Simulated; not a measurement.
# Cl₃HOZr (SMILES [OH][Zr]([Cl])([Cl])[Cl]): what the fields show

```tsv
atom	x (Å)	y (Å)	z (Å)
O	-0.5126	0.2986	1.3396
Zr	0.1481	-0.0923	-0.3748
Cl	2.0285	-1.4642	-0.1775
Cl	-1.5070	-1.1931	-1.6020
Cl	0.7322	1.9006	-1.4445
H	-0.8472	0.4864	2.2132
```

Geometry: PBE0-D4/def2-TZVP; core potentials replace the inner electrons of Zr.

Theory: RKS PBE0-D4/def2-TZVPP.

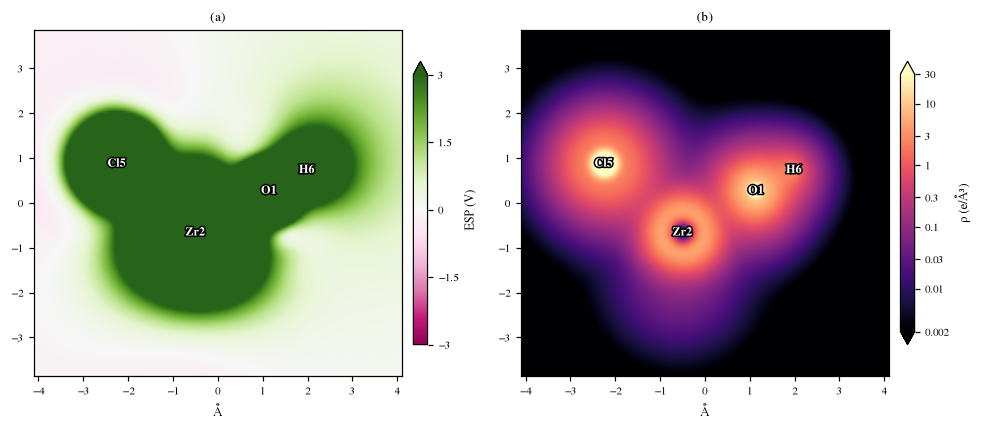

Figure 1. (a) molecular electrostatic potential; (b) electron density on the plane of atoms O1, Zr2 and Cl5.

> What does the map show?

The section cuts through O, Zr, Cl and H sites. Zr–O (1.88 Å): the density is about 1 e/Å³ at the midpoint. Zr–Cl (2.34 Å): ρ is about 0.63 e/Å³ halfway. O–H (0.95 Å): the density is about 3.9 e/Å³ at the midpoint. In this plane, outside the dense part of the molecule, the potential is most negative (−0.3 V) near Cl5.

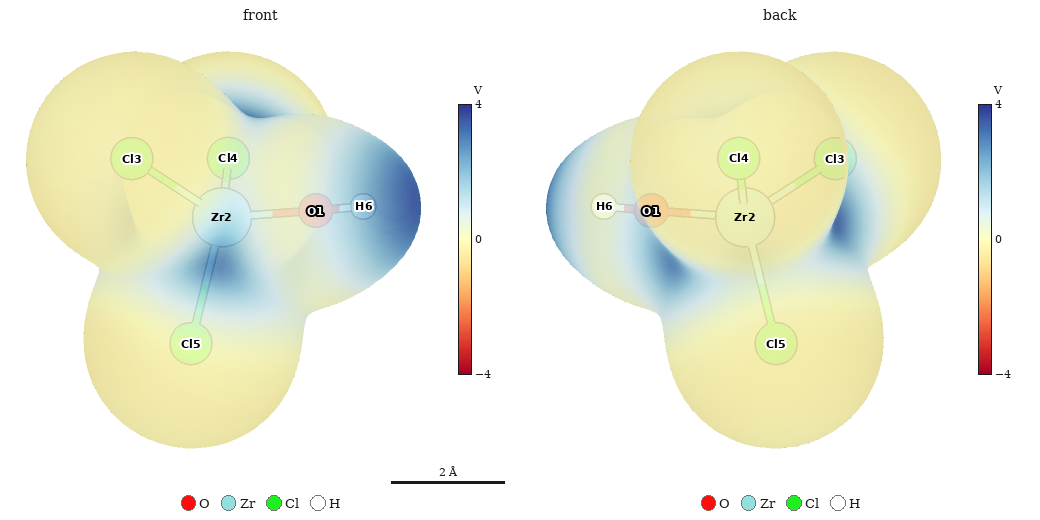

Figure 2. The molecular electrostatic potential painted on the density surface at 0.002 e/bohr³, seen from the front and from behind; red is negative and blue positive.

> Describe the electrostatic potential map.

The most negative region (about −0.3 V) lies over Cl3, Cl4 and Cl5, the most positive (about +3.4 V) over Zr2 and H6.

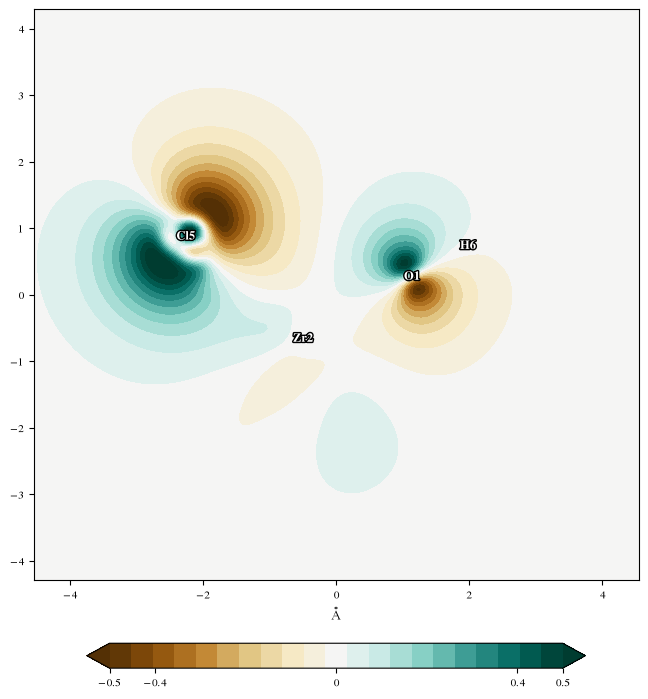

Figure 3. The HOMO−1 on the plane of atoms O1, Zr2 and Cl5 (values in Å⁻³ᐟ²; the overall sign is arbitrary).

> Where does this orbital lie, and at what energy?

It lies mainly on Cl5 (about 50 %), Cl4 (about 20 %), Cl3 (about 20 %) and O1 (about 5 %); largely a combination of lone pairs on Cl5, Cl4, Cl3 and O1. It is one of a degenerate set, so its orientation is arbitrary. Its energy is −9.45 eV.

Run time: a run of the PBE0-D4/def2-TZVPP single point behind this (6 atoms in its input) took 6 s of wall time on 4 threads of Arm Neoverse N1. The command was `dft run in.yaml --threads 4 --pin off --events-out ev --progress --plain --max-ram 10444MiB`. The host was shared, and the program was a development build.
